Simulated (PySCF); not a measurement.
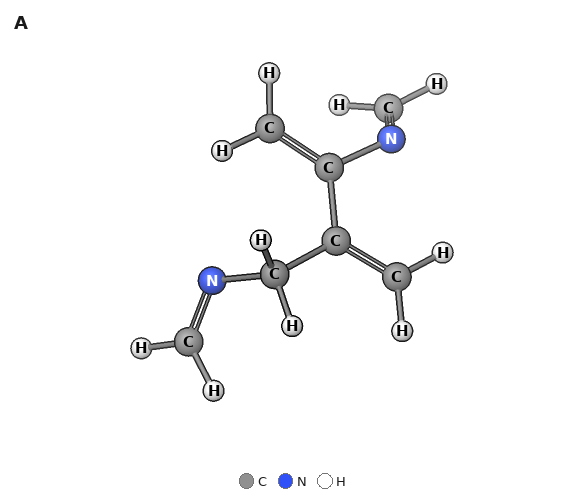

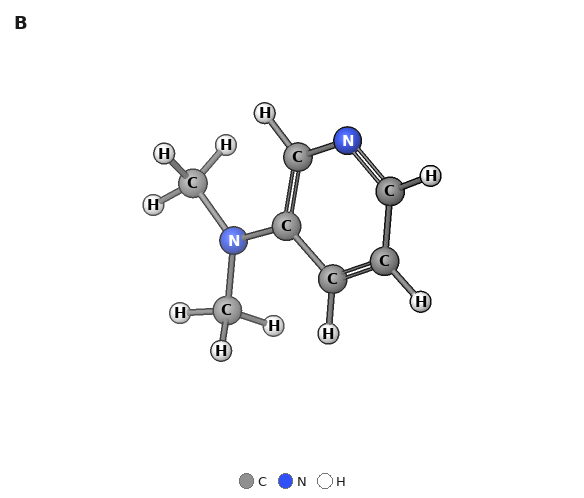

Atoms fade into the background with distance from the viewer. The geometry was computed by an optimisation with PBE0-D3(BJ)/def2-SVP. No frequency run is at hand to confirm it as a minimum.

Can A be turned into B by a rotation alone?

Answer. No. They are constitutional isomers of C7H10N2: A is C=NCC(=C)C(=C)N=C, B is CN(C)c1cccnc1

Of two timed runs behind this (PBE0-D3(BJ)/def2-SVP geometry optimisation; inputs of 19 atoms), the shorter took 79 s of wall time and the longer 1.9 min, on one thread (processor not recorded).
